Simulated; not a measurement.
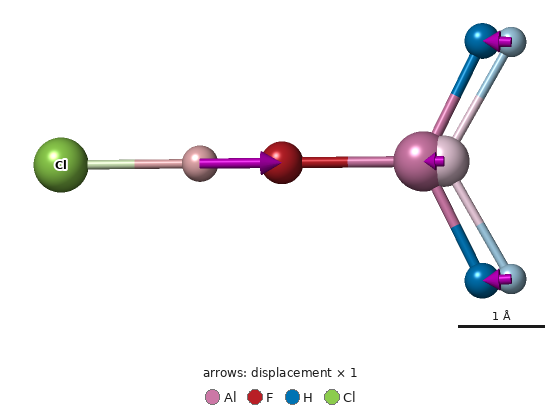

A relaxation of AlH₂ClF (multiplicity 2). The starting structure is drawn faded, the final one solid; purple arrows show the displacements, at their true length. The two geometries are superimposed by the best rigid fit.

The picture is a ball-and-stick view, seen face on.

The run was meant to prepare an end point of a later path (reaction) calculation, from a guessed geometry; whether the relaxed structure still is that end point isn't judged here.

Level of theory: UKS PBE0/def2-SVP.

The input:
```yaml
crystal:
  periodic: [false, false, false]
  atoms:
    - { symbol: Al, position_ang: [0.0, 0.0, -0.332131] }
    - { symbol: F, position_ang: [0.0, 0.0, 2.554109] }
    - { symbol: H, position_ang: [1.397089, 0.0, -1.128151] }
    - { symbol: H, position_ang: [-1.397089, 0.0, -1.128151] }
    - { symbol: Cl, position_ang: [0.0, 0.0, 4.154324] }
magnetization:
  spin_polarized: true
  initial_magnetization: 1
basis:
  gaussian: { orbitals: def2-SVP }
hamiltonian:
  xc: pbe0
relax:
  f_tol: 0.03
  max_steps: 50
output:
  orbitals: {}
```

Command:
```bash
dft run input.yaml --threads 1 --pin off --max-ram 2048MiB --backend cpu --events-out ev --progress --plain --runs-dir out
```

**Which element moves most?**

Fluorine: up to 0.97 Å, against 0.34 Å for hydrogen.

**What did the optimiser do to the structure, and how much energy did it gain?**

The atom that moves furthest after the best rigid fit is F2 (0.97 Å). By element the largest moves are F 0.97 Å, H 0.34 Å, Al 0.24 Å, Cl 0.04 Å. Among the contacts that change: Al1–F2 2.886 → 1.674 Å, F2–Cl5 1.600 → 2.613 Å, Al1–H3 1.608 → 1.576 Å. New bonds form, among them: Al1–F2 (2.89 → 1.67 Å). Bonds break, among them: F2–Cl5 (1.60 → 2.61 Å). Among the angles between lasting bonds that change: H3–Al1–H4 120.7° → 127.4°. After 8 geometry steps the energy has fallen by 98.5 kcal/mol. The largest force component goes from 3.2 to 0.023 eV/Å. The run took 35 s on 1 thread of Arm Neoverse V1 (shared host), peak memory 0.15 GiB.

Limits of the set-up: the start holds two separate molecules, 2.9 Å apart at their closest, whose relative position is a soft coordinate and is computed without a dispersion correction.
